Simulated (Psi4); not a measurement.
# C2H3 (SMILES [CH]=C) at 3 levels

Wanted: a comparison of 3 runs (UB3LYP/6-31G*, USCS-MP2/cc-pVTZ-F12) of C2H3. 

The calculation is run with Psi4 1.11.

1 further run of the same task is left out (set aside as unsound or not needed).

**1. The structure to begin with**

C2H3 has 5 atoms, charge 0, and is taken as a doublet. As SMILES, `[CH]=C`. Geometry: relaxed at GFN2-xTB.

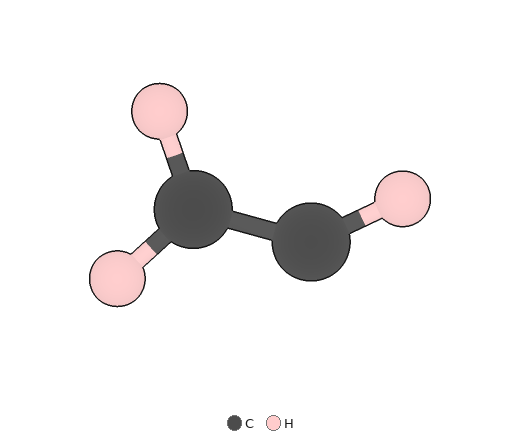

Viewed from a chosen angle; carbon dark grey, hydrogen pink.

**2. Energy and forces at UB3LYP/6-31G(d) (spherical functions) (run 1)**

The input, input.dat:

```
memory 1600 mb

molecule system {
  0 2
  C      0.488520    -0.426400     0.565940
  C     -0.135750     0.376760    -0.223760
  H      0.488770    -1.456780     0.834720
  H     -0.941450     0.075310    -0.899950
  H      0.099910     1.431120    -0.276960
  symmetry c1
}

set globals {
  reference            uks
  puream               true
  e_convergence        1e-09
  d_convergence        1e-08
  scf_type             pk
  dft_radial_points    99
  dft_spherical_points 590
  maxiter              200
}

e, wfn = gradient('b3lyp/6-31G*', return_wfn=True)
oeprop(wfn, 'DIPOLE', 'LOWDIN_CHARGES', 'QUADRUPOLE')
```

The run is started by

```
$ psi4 -n 1 input.dat output.dat
```

output.dat:

```text
[...]
  Running in c1 symmetry.
[...]
  Nuclear repulsion =   28.740158547655156
[...]
  Multiplicity = 2
[...]
  Nalpha       = 8
  Nbeta        = 7
[...]
    Number of basis functions: 34
[...]
   @UKS iter   1:   -77.74338956414501   -3.27783e-01   1.50307e-02 DIIS/ADIIS
[...]
   @UKS iter  12:   -77.89843276253481   -1.32161e-12   5.92806e-09 DIIS
[...]
   @S^2 Observed:                7.600337054E-01
[...]
    Orbital Energies [Eh]
    ---------------------
    Alpha Occupied:
       1A    -10.198309     2A    -10.179887     3A     -0.766434
       4A     -0.577483     5A     -0.463013     6A     -0.429168
       7A     -0.281614     8A     -0.228894
    Alpha Virtual:
       9A      0.022535    10A      0.133361    11A      0.135043
      12A      0.204531    13A      0.350095    14A      0.479423
      15A      0.537468    16A      0.574626    17A      0.584661
      18A      0.637370    19A      0.689644    20A      0.851171
      21A      0.898705    22A      0.936243    23A      1.018424
      24A      1.105652    25A      1.465822    26A      1.527098
[...]
  @UKS Final Energy:   -77.89843276253481
   => Energetics <=
    Nuclear Repulsion Energy =             28.7401585476551560
    One-Electron Energy =                -160.4061780723947095
    Two-Electron Energy =                  63.4107494145212911
    DFT Exchange-Correlation Energy =      -9.6431626523165406
    Empirical Dispersion Energy =           0.0000000000000000
    VV10 Nonlocal Energy =                  0.0000000000000000
    Total Energy =                        -77.8984327625348101
[...]
  -Total Gradient:
     Atom            X                  Y                   Z
    ------   -----------------  -----------------  -----------------
       1       -0.013314165742     0.006600352888    -0.014292671084
       2        0.014220562102    -0.015330574516     0.017438478877
       3        0.000122782879     0.012576933565    -0.003071537256
       4        0.001350699679     0.003376578794     0.000300396859
       5       -0.002379783639    -0.007223119763    -0.000374627777
[...]
 Multipole Moments:
 ------------------------------------------------------------------------------------
     Multipole            Electronic (a.u.)      Nuclear  (a.u.)        Total (a.u.)
 ------------------------------------------------------------------------------------
 L = 1.  Multiply by 2.5417464519 to convert [e a0] to [Debye]
 Dipole X            :          0.5664206           -0.7342752           -0.1678546
 Dipole Y            :         -0.2111791            0.1033318           -0.1078473
 Dipole Z            :          0.5835317           -0.7122409           -0.1287092
 Magnitude           :                                                    0.2374284
 L = 2.  Multiply by 1.3450342976 to convert [e a0^2] to [Debye ang]
 Quadrupole XX       :        -18.7008917            8.8574534           -9.8434383
 Quadrupole XY       :          7.6697864           -7.7452116           -0.0754252
[...]
```

Run time: 14 s. Hardware: 1 thread of Intel Xeon at 2.80GHz (Skylake/Cascade Lake), shared host; peak memory 0.5 GiB.

**3. The energy at USCS-MP2/cc-pVTZ-F12 (run 2)**

The input, c2h3.xyz:

```xyz
5
C2H3
C      0.488520    -0.426400     0.565940
C     -0.135750     0.376760    -0.223760
H      0.488770    -1.456780     0.834720
H     -0.941450     0.075310    -0.899950
H      0.099910     1.431120    -0.276960
```

The input, run.py:

```python
import psi4

psi4.set_memory('1600 MB')
psi4.set_num_threads(1)
psi4.set_output_file('run.log', False)

with open('c2h3.xyz') as f:
    atoms = ''.join(f.readlines()[2:])
m = psi4.geometry('0 2\n' + atoms + '')

psi4.set_options({
    'reference': 'uhf',
    'scf_type': 'pk',
    'freeze_core': True,
    'mp2_type': 'df',
})

e_tot, wfn = psi4.energy("scs-mp2/cc-pVTZ-F12", return_wfn=True)
print(f'total energy {e_tot:.8f} hartree = {e_tot * 27.211386:.5f} eV')
```

The run is started by

```
$ python run.py
```

run.log:

```text
[...]
  Running in c1 symmetry.
[...]
  Nuclear repulsion =   28.740158547655156
[...]
  Multiplicity = 2
[...]
  Nalpha       = 8
  Nbeta        = 7
[...]
    Number of basis functions: 160
[...]
   @UHF iter   1:   -77.33816386360252   -7.63775e-01   2.16605e-03 ADIIS/DIIS
[...]
   @UHF iter  16:   -77.42385259930268   -1.23634e-11   9.50567e-09 DIIS
[...]
   @S^2 Observed:                9.105132433E-01
[...]
    Orbital Energies [Eh]
    ---------------------
    Alpha Occupied:
       1A    -11.252999     2A    -11.223127     3A     -1.055708
       4A     -0.793085     5A     -0.642010     6A     -0.604640
       7A     -0.412139     8A     -0.397952
    Alpha Virtual:
       9A      0.052728    10A      0.064548    11A      0.074708
      12A      0.082504    13A      0.092741    14A      0.098938
      15A      0.113154    16A      0.183505    17A      0.185978
      18A      0.210554    19A      0.237437    20A      0.271790
      21A      0.333701    22A      0.361068    23A      0.391902
      24A      0.420492    25A      0.423199    26A      0.426780
[...]
  @UHF Final Energy:   -77.42385259930268
   => Energetics <=
    Nuclear Repulsion Energy =             28.7401585476551560
    One-Electron Energy =                -160.1350739084993506
    Two-Electron Energy =                  53.9710627615415390
    Total Energy =                        -77.4238525993026769
  UHF NO Occupations:
  HONO-2 :    6  A 1.9966090
  HONO-1 :    7  A 1.9232972
[...]
 Multipole Moments:
 ------------------------------------------------------------------------------------
     Multipole            Electronic (a.u.)      Nuclear  (a.u.)        Total (a.u.)
 ------------------------------------------------------------------------------------
 L = 1.  Multiply by 2.5417464519 to convert [e a0] to [Debye]
 Dipole X            :          0.5686971           -0.7342752           -0.1655780
 Dipole Y            :         -0.2137863            0.1033318           -0.1104545
 Dipole Z            :          0.5863080           -0.7122409           -0.1259329
 Magnitude           :                                                    0.2355321
[...]
	SCS-MP2 Total Energy (a.u.)        :   -77.72091479931869
	SOS-MP2 Total Energy (a.u.)        :   -77.69865098805310
	SCSN-MP2 Total Energy (a.u.)       :   -77.54140552278500
[...]
	SOS-PI-MP2 Total Energy (a.u.)     :   -77.74445071951151
[...]
	MP2 Total Energy (a.u.)            :   -77.71964269039147
[...]
```

Standard output:

```text
total energy -77.72091480 hartree = -2114.89381 eV
```

Run time: 72 s. Hardware: 1 thread of Intel Xeon at 2.80GHz (Skylake/Cascade Lake), shared host; peak memory 1.4 GiB.

**4. A single-point energy at USCS-MP2/cc-pVTZ-F12 (sfX2C) (run 3)**

The input, job.inp:

```
memory 1.6 GB

molecule mol {
  0 2
  C
  C 1 R2
  H 1 R3 2 A3
  H 2 R4 1 A4 3 D4
  H 2 R5 4 A5 1 D5

  R2 = 1.287791
  R3 = 1.064859
  A3 = 139.32113
  R4 = 1.094193
  A4 = 124.33886
  D4 = -0.26058
  R5 = 1.081684
  A5 = 113.48875
  D5 = 179.86373
}

set basis cc-pVTZ-F12
set reference uhf
set scf_type pk
set freeze_core true
set mp2_type df
set relativistic x2c

energy("scs-mp2")
```

The run is started by

```
$ psi4 -i job.inp -o job.out -n 1
```

job.out:

```text
[...]
  Running in c1 symmetry.
[...]
  Nuclear repulsion =   28.740156998673644
[...]
  Multiplicity = 2
[...]
  Nalpha       = 8
  Nbeta        = 7
[...]
    Number of basis functions: 160
[...]
    WARNING: The X2C and Dirac Hamiltonians have substatially different eigenvalues!
             This is probably caused by the recontraction of the basis set.
[...]
   @UHF iter   1:   -77.36615485253805   -7.64368e-01   2.17069e-03 DIIS/ADIIS
[...]
   @UHF iter  16:   -77.45209019646536   -1.17097e-11   9.54372e-09 DIIS
[...]
   @S^2 Observed:                9.105728538E-01
[...]
    Orbital Energies [Eh]
    ---------------------
    Alpha Occupied:
       1A    -11.256235     2A    -11.226410     3A     -1.056176
       4A     -0.793338     5A     -0.641906     6A     -0.604532
       7A     -0.412030     8A     -0.397901
    Alpha Virtual:
       9A      0.052718    10A      0.064537    11A      0.074709
      12A      0.082510    13A      0.092748    14A      0.098938
      15A      0.113143    16A      0.183551    17A      0.185933
      18A      0.210540    19A      0.237431    20A      0.271782
      21A      0.333661    22A      0.361067    23A      0.391890
      24A      0.420433    25A      0.423206    26A      0.426791
[...]
  @UHF Final Energy:   -77.45209019646536
   => Energetics <=
    Nuclear Repulsion Energy =             28.7401569986736440
    One-Electron Energy =                -160.1778124726403121
    Two-Electron Energy =                  53.9855652775012942
    Total Energy =                        -77.4520901964653632
  UHF NO Occupations:
  HONO-2 :    6  A 1.9966104
  HONO-1 :    7  A 1.9232619
[...]
 Multipole Moments:
 ------------------------------------------------------------------------------------
     Multipole            Electronic (a.u.)      Nuclear  (a.u.)        Total (a.u.)
 ------------------------------------------------------------------------------------
 L = 1.  Multiply by 2.5417464519 to convert [e a0] to [Debye]
 Dipole X            :         -0.0013536            0.0019186            0.0005651
 Dipole Y            :         -0.3495258            0.5678106            0.2182849
 Dipole Z            :         -0.7685895            0.8571541            0.0885646
 Magnitude           :                                                    0.2355680
[...]
	SCS-MP2 Total Energy (a.u.)        :   -77.74923501553994
	SOS-MP2 Total Energy (a.u.)        :   -77.72696280606954
	SCSN-MP2 Total Energy (a.u.)       :   -77.56968746246908
[...]
	SOS-PI-MP2 Total Energy (a.u.)     :   -77.77277490767023
[...]
	MP2 Total Energy (a.u.)            :   -77.74796733288004
[...]
```

It took 68 s on 1 thread of Intel Xeon at 2.80GHz (Skylake/Cascade Lake), shared host; peak memory 1.8 GiB.

**5. The series**

```tsv
run	level	task	frozen core orbitals	energy (Eh)	HOMO energy (eV)	LUMO energy (eV)	⟨S²⟩	wall time
1	UB3LYP/6-31G* (spherical functions)	gradient	0	-77.898433	-6.23	-1.74	0.760	14 s
2	USCS-MP2/cc-pVTZ-F12	energy	2	-77.720915	-10.83	1.43	0.911	72 s
3	USCS-MP2/cc-pVTZ-F12 (sfX2C)	energy	2	-77.749235	-10.83	1.43	0.911	68 s
```

**6. Summary of results**

| quantity | value |
| --- | --- |
| run 3: total energy | -77.74924 Eh |
| run 3: HOMO energy (Hartree–Fock orbitals) (highest over α and β) | -10.83 eV |
| run 3: LUMO energy (Hartree–Fock orbitals) (lowest over α and β) | 1.43 eV |
| run 3: correlation energy (2 core orbitals frozen) | -297.1 mEh |
| run 3: ⟨S²⟩ of the reference determinant | 0.911 |

**Reading.** Spin contamination of the reference: run 3 ⟨S²⟩ = 0.91, run 2 ⟨S²⟩ = 0.91. All runs together took 2.6 min, the longest 72 s.
